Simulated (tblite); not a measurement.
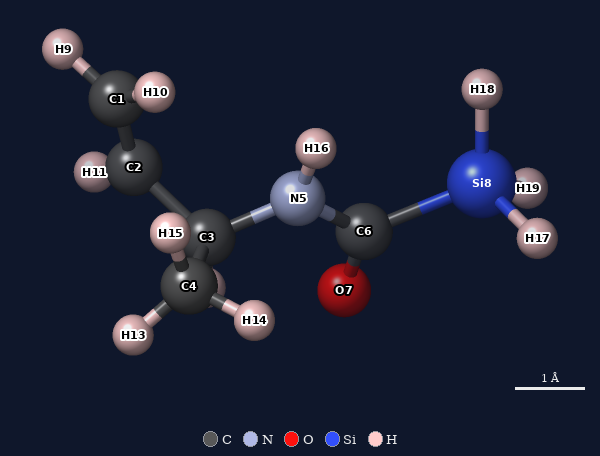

Figure 1. The starting structure (ball-and-stick view, seen at a tilt; atoms are numbered from 1 in the order of the input).

# Geometry relaxation, with input and output: C5H11NOSi (part 1 of 4)

System: C5H11NOSi.
Method: GFN2-xTB geometry optimisation, gas phase (tblite 0.8.0).

It belongs to a series of runs on one base structure; here: H2 added to a C-C multiple bond.

**Input file**
```
{"job": {"kind": "relax", "xc": "GFN2-xTB", "basis": "xTB"}, "charge": 0, "multiplicity": 1}
C     -2.108400     1.166200     1.228000
C     -1.667700     1.163600    -0.042300
C     -0.830700     0.044300    -0.578400
C     -1.568600    -1.270500    -0.438200
N      0.423100    -0.107100     0.108600
C      1.614400     0.030700    -0.698100
O      1.564400     0.275400    -1.927600
Si     3.256300    -0.151300     0.136600
H     -2.715100     2.021300     1.567100
H     -1.899100     0.344000     1.917200
H     -1.904200     2.002000    -0.705500
H     -0.638900     0.250300    -1.649100
H     -2.339900    -1.314900    -1.214000
H     -0.812200    -2.079600    -0.549300
H     -2.023800    -1.320000     0.594800
H      0.491000    -0.306300     1.142400
H      3.638900    -1.579500     0.137200
H      3.201500     0.267400     1.533400
H      4.309000     0.573500    -0.570400
```

The first line tells a small driver script what to run in tblite; the rest is the geometry in Å.

Command:
```bash
OMP_NUM_THREADS=1 python <driver script> task.json out
```

**What the program printed**
```
step      E/eV     max force
  0    -679.63881    3.305
  1    -679.95378    2.459
  2    -680.05407    1.502
  3    -680.11908    0.642
  4    -680.14590    0.296
  5    -680.15455    0.384
  6    -680.16950    0.277
  7    -680.17793    0.297
  8    -680.18211    0.128
  9    -680.18464    0.150
 10    -680.18753    0.149
 11    -680.19039    0.143
 12    -680.19264    0.100
 13    -680.19443    0.109
 14    -680.19651    0.139
 15    -680.19902    0.138
 16    -680.20124    0.103
 17    -680.20285    0.092
 18    -680.20420    0.091
 19    -680.20560    0.117
 20    -680.20702    0.098
 21    -680.20830    0.088
 22    -680.20958    0.091
 23    -680.21121    0.117
 24    -680.21316    0.136
 25    -680.21494    0.114
 26    -680.21633    0.091
 27    -680.21767    0.101
 28    -680.21938    0.133
 29    -680.22128    0.145
 30    -680.22281    0.131
 31    -680.22389    0.115
 32    -680.22491    0.107
 33    -680.22608    0.101
 34    -680.22715    0.093
 35    -680.22789    0.066
 36    -680.22846    0.072
 37    -680.22902    0.085
 38    -680.22968    0.073
 39    -680.23050    0.061
 40    -680.23095    0.064
 41    -680.23164    0.069
 42    -680.23238    0.074
 43    -680.23307    0.074
 44    -680.23358    0.070
 45    -680.23405    0.055
 46    -680.23453    0.052
 47    -680.23489    0.039
 48    -680.23507    0.024
 49    -680.23517    0.021
 50    -680.23527    0.029
 51    -680.23538    0.029
 52    -680.23547    0.024
 53    -680.23554    0.023
 54    -680.23561    0.022
 55    -680.23570    0.025
 56    -680.23577    0.018
 57    -680.23582    0.018
 58    -680.23588    0.020
 59    -680.23596    0.024
 60    -680.23605    0.025
 61    -680.23610    0.015
 62    -680.23614    0.016
 63    -680.23618    0.016
 64    -680.23623    0.023
 65    -680.23630    0.024
 66    -680.23636    0.017
 67    -680.23642    0.022
 68    -680.23651    0.027
 69    -680.23663    0.030
 70    -680.23674    0.028
 71    -680.23680    0.018
 72    -680.23685    0.015
 73    -680.23691    0.018
 74    -680.23699    0.023
 75    -680.23706    0.023
 76    -680.23713    0.024
 77    -680.23721    0.025
 78    -680.23730    0.022
 79    -680.23741    0.026
 80    -680.23749    0.022
 81    -680.23755    0.017
 82    -680.23763    0.020
 83    -680.23773    0.026
 84    -680.23785    0.027
 85    -680.23794    0.020
 86    -680.23801    0.022
 87    -680.23808    0.022
 88    -680.23818    0.029
 89    -680.23830    0.026
 90    -680.23839    0.016
 91    -680.23845    0.016
 92    -680.23849    0.015
 93    -680.23855    0.021
 94    -680.23866    0.030
 95    -680.23880    0.034
 96    -680.23898    0.041
 97    -680.23917    0.043
 98    -680.23940    0.037
 99    -680.23965    0.038
100    -680.23987    0.055
101    -680.24002    0.036
102    -680.24022    0.025
103    -680.24036    0.024
104    -680.24048    0.024
105    -680.24065    0.028
106    -680.24080    0.025
107    -680.24089    0.028
108    -680.24093    0.020
109    -680.24096    0.011
110    -680.24098    0.016
111    -680.24103    0.021
112    -680.24108    0.024
113    -680.24115    0.018
114    -680.24123    0.020
115    -680.24130    0.019
116    -680.24138    0.026
117    -680.24146    0.022
118    -680.24155    0.030
119    -680.24166    0.025
120    -680.24184    0.027
121    -680.24211    0.047
122    -680.24240    0.055
123    -680.24264    0.041
124    -680.24277    0.025
125    -680.24287    0.029
126    -680.24299    0.054
127    -680.24318    0.059
128    -680.24345    0.045
129    -680.24371    0.037
130    -680.24384    0.034
131    -680.24416    0.065
132    -680.24469    0.096
133    -680.24491    0.213
134    -680.24625    0.081
135    -680.24706    0.063
136    -680.24754    0.171
137    -680.24796    0.086
138    -680.24838    0.048
139    -680.24887    0.085
140    -680.24960    0.129
141    -680.25141    0.175
142    -680.25358    0.164
143    -680.25467    0.217
144    -680.25634    0.193
145    -680.25773    0.249
146    -680.25974    0.133
147    -680.26166    0.223
148    -680.26271    0.199
149    -680.26400    0.122
150    -680.26534    0.145
151    -680.26645    0.084
152    -680.26789    0.144
153    -680.26907    0.113
154    -680.27083    0.109
155    -680.27194    0.070
156    -680.27337    0.083
157    -680.27442    0.097
158    -680.27541    0.109
159    -680.27713    0.148
160    -680.27909    0.105
161    -680.28062    0.072
162    -680.28207    0.122
163    -680.28354    0.090
164    -680.28494    0.102
165    -680.28638    0.077
166    -680.28791    0.096
167    -680.28978    0.122
168    -680.29111    0.189
169    -680.29286    0.080
170    -680.29437    0.075
171    -680.29555    0.082
172    -680.29645    0.075
173    -680.29695    0.053
174    -680.29723    0.065
175    -680.29745    0.040
176    -680.29775    0.048
177    -680.29810    0.046
178    -680.29820    0.050
179    -680.29839    0.023
180    -680.29846    0.025
181    -680.29854    0.023
182    -680.29861    0.023
183    -680.29871    0.018
184    -680.29877    0.017
185    -680.29881    0.015
186    -680.29884    0.015
187    -680.29888    0.017
188    -680.29891    0.015
189    -680.29894    0.012
190    -680.29896    0.010
191    -680.29899    0.012
192    -680.29902    0.014
193    -680.29906    0.015
194    -680.29909    0.014
195    -680.29914    0.015
196    -680.29921    0.016
197    -680.29929    0.024
198    -680.29941    0.039
199    -680.29958    0.052
200    -680.29982    0.063
201    -680.30015    0.063
202    -680.30050    0.049
203    -680.30078    0.043
204    -680.30090    0.066
205    -680.30111    0.034
206    -680.30128    0.047
207    -680.30145    0.041
208    -680.30152    0.022
209    -680.30158    0.012
210    -680.30162    0.014
211    -680.30165    0.013
212    -680.30168    0.010
213    -680.30171    0.010
214    -680.30173    0.010
215    -680.30175    0.010
```

**Trajectory as extended XYZ (Å, eV, eV/Å), 43 of the 216 frames kept, from step=0 to step=215**
```
19
Properties=species:S:1:pos:R:3:forces:R:3 step=0 energy=-679.63881
C    -2.1084    1.1662    1.2280   -0.0070   0.6170  -1.0030
C    -1.6677    1.1636   -0.0423   -0.5050   0.4710   1.4200
C    -0.8307    0.0443   -0.5784   -0.4670   0.0520  -0.1580
C    -1.5686   -1.2705   -0.4382   -0.2980  -0.6990   0.5870
N     0.4231   -0.1071    0.1086    3.0700   0.5990  -1.0670
C     1.6144    0.0307   -0.6981   -2.7840   0.4130  -0.8570
O     1.5644    0.2754   -1.9276   -0.2660  -0.5780   2.7280
Si    3.2563   -0.1513    0.1366    1.4010  -0.5270   0.4720
H    -2.7151    2.0213    1.5671    0.4300  -0.7790   0.0450
H    -1.8991    0.3440    1.9172   -0.1550   0.5950  -0.2350
H    -1.9042    2.0020   -0.7055    0.1440  -0.4110   0.2960
H    -0.6389    0.2503   -1.6491    0.3750  -0.1910   0.4580
H    -2.3399   -1.3149   -1.2140    0.1080  -0.3530   0.4110
H    -0.8122   -2.0796   -0.5493   -0.8430   0.3140  -0.0510
H    -2.0238   -1.3200    0.5948    0.3630  -0.2380  -1.2540
H     0.4910   -0.3063    1.1424   -0.1500   0.4010  -1.8620
H     3.6389   -1.5795    0.1372   -0.1420   0.1430  -0.0270
H     3.2015    0.2674    1.5334   -0.1340   0.1020   0.1280
H     4.3090    0.5735   -0.5704   -0.1390   0.0690  -0.0300
19
Properties=species:S:1:pos:R:3:forces:R:3 step=5 energy=-680.15455
C    -2.1143    1.1864    1.2202    0.0370   0.0840  -0.0670
C    -1.6595    1.1734   -0.0184   -0.0670   0.0520   0.1280
C    -0.8388    0.0466   -0.5738   -0.0240  -0.0010  -0.0840
C    -1.5700   -1.2787   -0.4333   -0.0550  -0.1300   0.0210
N     0.4627   -0.0602    0.0577    0.2120   0.1850   0.0140
C     1.5932    0.0416   -0.6731   -0.0910   0.0610   0.0370
O     1.5377    0.2618   -1.8708    0.2140   0.0490  -0.3150
Si    3.3009   -0.1711    0.1583    0.0460  -0.0140   0.0890
H    -2.7092    1.9987    1.5874   -0.0830   0.0910   0.1260
H    -1.9091    0.3851    1.9070    0.0080   0.0060   0.1410
H    -1.8942    1.9836   -0.6901    0.0530   0.0640  -0.0440
H    -0.6172    0.2379   -1.6235    0.0420   0.0090  -0.1590
H    -2.3429   -1.3474   -1.1886   -0.1240  -0.1170  -0.0140
H    -0.8574   -2.0873   -0.5585   -0.0660  -0.1640  -0.1030
H    -2.0212   -1.3487    0.5508   -0.0620  -0.1540   0.0200
H     0.4989   -0.2807    1.0360    0.0290   0.0190   0.1510
H     3.6339   -1.5913    0.1357   -0.0090  -0.1160   0.0030
H     3.1936    0.2751    1.5478   -0.0180   0.0250   0.0800
H     4.3031    0.5844   -0.5782   -0.0410   0.0510  -0.0270
19
Properties=species:S:1:pos:R:3:forces:R:3 step=10 energy=-680.18753
C    -2.1140    1.2029    1.2302   -0.0040   0.0030  -0.0060
C    -1.6663    1.1770   -0.0111    0.0630  -0.0550  -0.1130
C    -0.8414    0.0423   -0.5783   -0.0570   0.0160  -0.0440
C    -1.5758   -1.2983   -0.4376    0.0510   0.0680  -0.0130
N     0.4737   -0.0204    0.0499   -0.0300  -0.0580  -0.0420
C     1.6061    0.0589   -0.6858   -0.0130  -0.0070  -0.0060
O     1.5776    0.2638   -1.8902    0.0300  -0.0010   0.0590
Si    3.3061   -0.1782    0.1713   -0.0370   0.0600   0.0530
H    -2.7153    2.0089    1.6105    0.0200   0.0760  -0.0090
H    -1.9116    0.4066    1.9266    0.0140  -0.0190   0.0530
H    -1.8799    1.9924   -0.6905    0.0100  -0.0430   0.0670
H    -0.6151    0.2339   -1.6363   -0.1010  -0.0290   0.1060
H    -2.3638   -1.3742   -1.1809   -0.0180   0.0360  -0.0110
H    -0.8815   -2.1207   -0.5838    0.0300  -0.0380  -0.0550
H    -2.0280   -1.3879    0.5457    0.0330  -0.0480   0.0410
H     0.5128   -0.2631    1.0289    0.0470   0.0830  -0.0910
H     3.6278   -1.6063    0.1388   -0.0220   0.0060   0.0190
H     3.1897    0.2782    1.5641    0.0040  -0.0420  -0.0410
H     4.2892    0.5933   -0.5791   -0.0190  -0.0090   0.0330
19
Properties=species:S:1:pos:R:3:forces:R:3 step=15 energy=-680.19902
C    -2.1109    1.2082    1.2354    0.0440  -0.0020   0.0280
C    -1.6657    1.1660   -0.0083   -0.0460   0.0220   0.1280
C    -0.8532    0.0321   -0.5809    0.0470  -0.0320   0.0230
C    -1.5748   -1.3116   -0.4412   -0.0380  -0.0560  -0.0040
N     0.4706   -0.0252    0.0264    0.0240  -0.0230   0.0060
C     1.6087    0.0652   -0.6926    0.0630   0.0130  -0.0340
O     1.6103    0.2676   -1.8962   -0.0820   0.0040  -0.0660
Si    3.2952   -0.1724    0.1846    0.0190  -0.0590  -0.0480
H    -2.6962    2.0345    1.6063    0.0670  -0.0310  -0.0320
H    -1.9110    0.4205    1.9465   -0.0330   0.0290  -0.0290
H    -1.8709    1.9887   -0.6766   -0.0120   0.0050  -0.0460
H    -0.6524    0.2256   -1.6360    0.0110   0.0020  -0.1210
H    -2.3759   -1.3683   -1.1745   -0.0200  -0.0070   0.0520
H    -0.8854   -2.1358   -0.6204   -0.0120   0.0710  -0.0300
H    -2.0076   -1.4241    0.5507    0.0560  -0.0170  -0.0240
H     0.5332   -0.2227    1.0109   -0.0650   0.0160   0.0670
H     3.6124   -1.6026    0.1497   -0.0230   0.0190   0.0130
H     3.1873    0.2674    1.5741   -0.0280   0.0230   0.1050
H     4.2766    0.5960   -0.5652    0.0280   0.0230   0.0130
19
Properties=species:S:1:pos:R:3:forces:R:3 step=20 energy=-680.20702
C    -2.0957    1.2131    1.2454    0.0020  -0.0020  -0.0230
C    -1.6609    1.1584    0.0001    0.0580   0.0000  -0.0790
C    -0.8540    0.0239   -0.5870   -0.0300   0.0090  -0.0330
C    -1.5758   -1.3208   -0.4464    0.0210   0.0140  -0.0010
N     0.4755   -0.0390    0.0112   -0.0400   0.0220   0.0110
C     1.6148    0.0717   -0.7079   -0.0820  -0.0100   0.0180
O     1.6054    0.2702   -1.9121    0.0110  -0.0150   0.0300
Si    3.2923   -0.1699    0.1942   -0.0330   0.0550   0.0200
H    -2.6662    2.0533    1.6003    0.0020   0.0170   0.0410
H    -1.9180    0.4286    1.9618    0.0260  -0.0240   0.0190
H    -1.8680    1.9794   -0.6724    0.0080  -0.0060   0.0040
H    -0.6765    0.2168   -1.6514    0.0570   0.0000   0.0600
H    -2.3977   -1.3665   -1.1552   -0.0370  -0.0060   0.0270
H    -0.8860   -2.1322   -0.6608    0.0150  -0.0340  -0.0520
H    -1.9753   -1.4564    0.5546    0.0320   0.0090   0.0340
H     0.5272   -0.1853    1.0073   -0.0070   0.0010  -0.0370
H     3.5954   -1.6011    0.1618    0.0030  -0.0100   0.0040
H     3.1758    0.2611    1.5967   -0.0290  -0.0140  -0.0880
H     4.2781    0.6040   -0.5477    0.0220  -0.0060   0.0440
19
Properties=species:S:1:pos:R:3:forces:R:3 step=26 energy=-680.21633
C    -2.0711    1.2168    1.2475   -0.0040   0.0070  -0.0130
C    -1.6513    1.1534   -0.0039   -0.0800  -0.0240  -0.0280
C    -0.8635    0.0134   -0.6010    0.0200   0.0250   0.0080
C    -1.5728   -1.3363   -0.4545    0.0110   0.0430   0.0000
N     0.4619   -0.0417    0.0004    0.0360   0.0000   0.0140
C     1.5996    0.0762   -0.7162    0.0470  -0.0050   0.0020
O     1.5955    0.2625   -1.9225   -0.0260  -0.0160   0.0050
Si    3.2710   -0.1588    0.1953    0.0330  -0.0170   0.0340
H    -2.6160    2.0715    1.6107   -0.0030   0.0090  -0.0020
H    -1.9097    0.4349    1.9728    0.0620  -0.0230  -0.0620
H    -1.8575    1.9746   -0.6756    0.0120   0.0280   0.0110
H    -0.6682    0.2084   -1.6607   -0.0640  -0.0040  -0.0090
H    -2.4436   -1.3700   -1.1043    0.0040   0.0150   0.0170
H    -0.8909   -2.1353   -0.7402   -0.0570   0.0040   0.0100
H    -1.9034   -1.4921    0.5698    0.0570  -0.0340  -0.0080
H     0.5085   -0.1449    1.0006    0.0220  -0.0360   0.0280
H     3.5724   -1.5911    0.1775    0.0010  -0.0100  -0.0310
H     3.1355    0.2558    1.5947   -0.0530   0.0400   0.0290
H     4.2938    0.6119   -0.4977   -0.0210  -0.0010  -0.0060
19
Properties=species:S:1:pos:R:3:forces:R:3 step=31 energy=-680.22389
C    -2.0549    1.2209    1.2427    0.0330  -0.0060  -0.0080
C    -1.6619    1.1489   -0.0166    0.0920   0.0630   0.0280
C    -0.8681    0.0106   -0.6095   -0.0020  -0.0140   0.0210
C    -1.5680   -1.3418   -0.4580   -0.0050  -0.0280   0.0190
N     0.4572   -0.0378   -0.0016   -0.0080   0.0200  -0.0160
C     1.5957    0.0756   -0.7186   -0.0030  -0.0130  -0.0140
O     1.5833    0.2480   -1.9265    0.0510  -0.0040  -0.0210
Si    3.2610   -0.1545    0.2085   -0.0290  -0.0070   0.0020
H    -2.5758    2.0853    1.6204   -0.0140  -0.0590  -0.0070
H    -1.8748    0.4309    1.9545   -0.0120   0.0010  -0.0100
H    -1.8473    1.9826   -0.6780   -0.0500  -0.0010  -0.0440
H    -0.6799    0.2022   -1.6710   -0.0170  -0.0020   0.0070
H    -2.4795   -1.3618   -1.0506    0.0010   0.0450   0.0510
H    -0.9147   -2.1384   -0.8070    0.0150   0.0210  -0.0210
H    -1.8202   -1.5315    0.5824   -0.0170  -0.0010   0.0000
H     0.5041   -0.1290    1.0005   -0.0070  -0.0320  -0.0100
H     3.5559   -1.5883    0.1777    0.0140   0.0090   0.0030
H     3.0780    0.2686    1.6008   -0.0130   0.0090   0.0260
H     4.3003    0.6186   -0.4575   -0.0300  -0.0010  -0.0070
19
Properties=species:S:1:pos:R:3:forces:R:3 step=36 energy=-680.22846
C    -2.0364    1.2228    1.2382   -0.0130   0.0010   0.0110
C    -1.6492    1.1608   -0.0221   -0.0390  -0.0470  -0.0360
C    -0.8684    0.0112   -0.6106    0.0020   0.0210  -0.0360
C    -1.5650   -1.3439   -0.4527    0.0100   0.0710   0.0050
N     0.4570   -0.0306   -0.0073    0.0060  -0.0230  -0.0310
C     1.5962    0.0711   -0.7241    0.0000  -0.0040  -0.0060
O     1.5916    0.2365   -1.9329    0.0130  -0.0080  -0.0020
Si    3.2489   -0.1535    0.2204    0.0070   0.0250   0.0310
H    -2.5626    2.0766    1.6260   -0.0350   0.0240   0.0200
H    -1.8541    0.4255    1.9393    0.0200  -0.0160   0.0240
H    -1.8544    1.9858   -0.6909    0.0120  -0.0280   0.0170
H    -0.6924    0.1969   -1.6746    0.0280  -0.0090  -0.0120
H    -2.5003   -1.3433   -1.0042   -0.0370   0.0110   0.0010
H    -0.9280   -2.1321   -0.8479   -0.0010   0.0190  -0.0040
H    -1.7778   -1.5558    0.5911    0.0050   0.0020   0.0440
H     0.5013   -0.1346    0.9942    0.0110  -0.0160  -0.0330
H     3.5528   -1.5843    0.1786    0.0150  -0.0050   0.0360
H     3.0401    0.2787    1.6099    0.0130  -0.0320  -0.0280
H     4.2910    0.6215   -0.4381   -0.0150   0.0120   0.0010
```

Timing: the GFN2-xTB geometry optimisation behind this (19 atoms in its input) took 2.5 s of wall time on one thread of Arm Neoverse N1, with a peak memory of 0.18 GiB. The host was shared with other jobs, which can slow a run.
